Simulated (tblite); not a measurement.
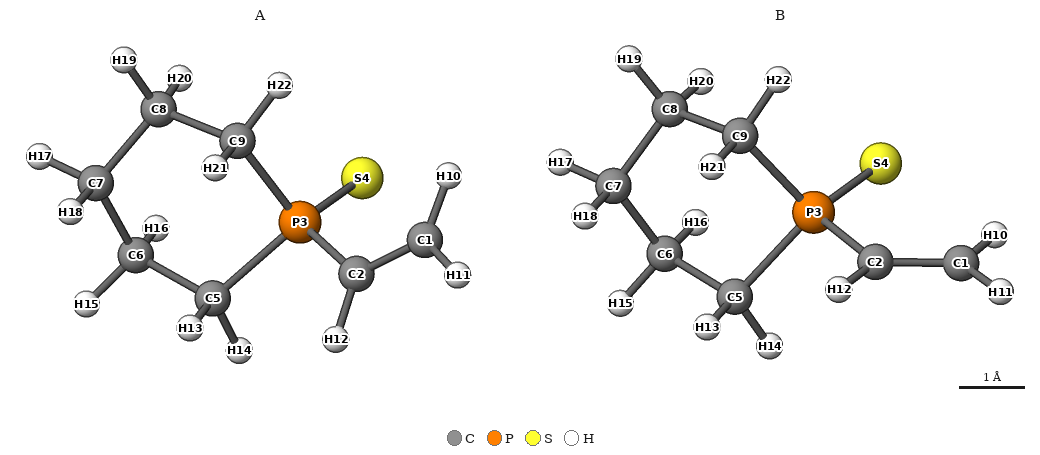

Two geometries of C7H13PS, drawn at one scale. One is the start of a relaxation, the other its converged end. Style: ball-and-stick. Shown at a tilt.

The calculation used GFN2-xTB geometry optimisation, gas phase (tblite). 

Which of the two is the end point?

Structure B is the relaxed one. H10 moves most after the best rigid fit: 1.40 Å. Largest moves by element: H 1.40 Å, C 0.59 Å, S 0.42 Å, P 0.29 Å. Among the contacts that change: C2–P3 1.744 → 1.819 Å, P3–S4 1.963 → 1.936 Å, C1–C2 1.347 → 1.322 Å, P3–C5 1.824 → 1.846 Å. Among the angles between lasting bonds that change: C1–C2–H12 116.9° → 122.8°, P3–C9–C8 113.0° → 107.9°, C1–C2–P3 124.8° → 120.3°. Groups turn about C2–P3 by about 55°. Over 129 geometry steps the energy falls by 5.95 kcal/mol.
